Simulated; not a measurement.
linear Rh chain, SS set into the chain: transmission against energy.

Method: DFT PBE, plane waves, PAW; transmission of a junction in a chain. Run with cutoff 420 eV, 1×1×4 k-mesh, Fermi-Dirac occupations, smearing width 0.05 eV, collinear spin, defect SS set into the chain, PAW set soft 2, starting moments on Rh, summing to 3.25 μB. The run is spin-polarised, with a total moment of 1.62 μB a cell (absolute 1.70). The program's warnings: xc potential rough in thin density. The program calls the step of the lead's Hamiltonian too large. The largest term of its error estimate for the conductance is 5 %.

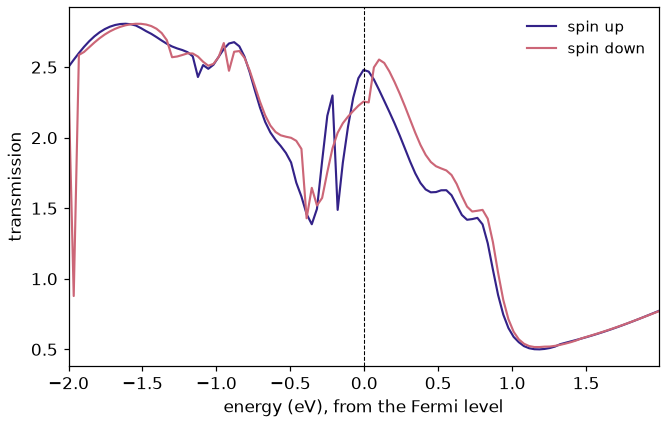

Transmission, plotted against energy.

**Question.** Read off the main features.

The transmission at the Fermi level comes to 2.48 (spin up) and 2.25 (spin down). Each channel passes at most one electron wave, so a value between whole numbers means that at least one channel is partly reflected.

The transmission by energy, zero at the Fermi level:

```
energy (eV)  spin up  spin down
     -2.000     2.50       2.37
     -1.790     2.75       2.70
     -1.615     2.81       2.80
     -1.545     2.79       2.81
     -1.405     2.71       2.77
     -1.195     2.61       2.60
     -0.985     2.57       2.57
     -0.880     2.68       2.61
     -0.810     2.57       2.57
     -0.600     1.98       2.04
     -0.390     1.46       1.43
     -0.215     2.30       1.92
     -0.005     2.48       2.26
      0.100     2.34       2.55
      0.205     2.10       2.39
      0.415     1.63       1.88
      0.590     1.59       1.74
      0.800     1.39       1.49
      1.010    0.588      0.624
      1.185    0.499      0.516
      1.395    0.555      0.550
      1.605    0.619      0.621
      1.815    0.698      0.698
```

Run time: 2.4 min on 4 threads of Intel Xeon Platinum 8259CL at 2.50GHz (Skylake/Cascade Lake), shared host (SCF, transmission and DOS, PBE, spin-polarised, Rh6S, 14 atoms, k-mesh 1×1×4, cutoff 420 eV).

[Logs are printed without paths, hosts, clocks, repeated set-up lines and the standing remarks that a program may print on its own settings, such as how far it seeks lower states.]

[Hosts, paths, dates, database ids (printed as entryN), source tags and the programs' standing remarks are cut or masked in the printed files.]
